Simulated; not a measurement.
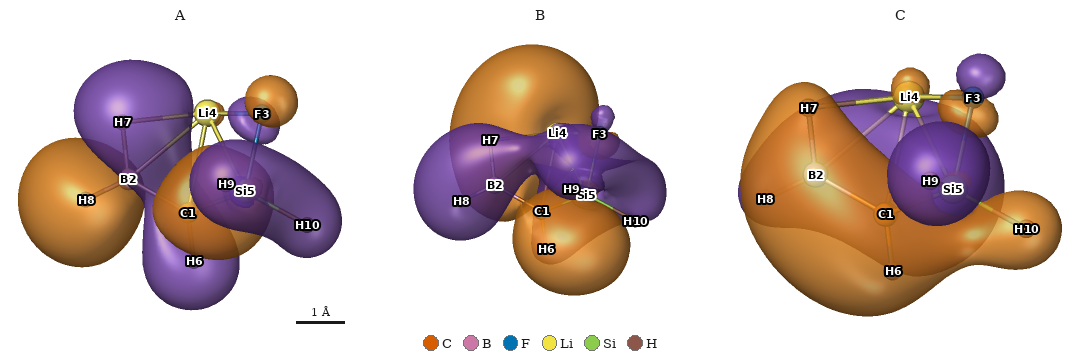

Figure. CH$_{5}$BFLiSi. Three frontier orbitals at ±0.05 Å⁻³ᐟ² (orange and purple are the two phases), in no order.

Geometry: PBE0-D3(BJ)/def2-SVP.

All numbers below come from isolated molecule in a Gaussian basis; Kohn-Sham density functional theory, functional PBE0.

```xyz
10

C    -2.4188   -1.1575    0.5316
B    -1.9254   -2.5162    0.8294
F    -0.1138    0.0327   -0.3795
Li   -0.2674   -1.1091    1.0172
Si   -1.7941   -0.0392   -0.7493
H    -3.3923   -0.8667    0.9505
H    -0.7735   -2.8450    0.4750
H    -2.4905   -3.3356    1.5203
H    -1.7526   -0.4637   -2.1785
H    -2.2755    1.3711   -0.6806
```

> Order the three orbitals by energy and name them.

A is the HOMO−1 (−8.15 eV). Its weight (Hirshfeld) is mainly on B2 (about 25 %), H8 (about 20 %), C1 (about 20 %), Si5 (about 10 %) and H7 (about 10 %). C is the HOMO (−6.51 eV). Its weight (Hirshfeld) is mainly on C1 (about 45 %) and B2 (about 25 %). B is the LUMO (−0.85 eV). Its weight (Hirshfeld) is mainly on B2 (about 25 %), Li4 (about 25 %), Si5 (about 20 %) and C1 (about 10 %).

> What is the HOMO–LUMO gap?

5.66 eV between the orbital energies.

Time and hardware: the run behind this (10 atoms in its input) took 14 s of wall time on 2 threads of Intel Xeon at 2.5 GHz (Skylake/Cascade Lake). The command was `dft run input.yaml --threads 2 --pin off --max-ram 4350MiB --events-out events.jsonl --progress --plain --runs-dir runs`. The host was shared, so the time is rough. The program was a development build.
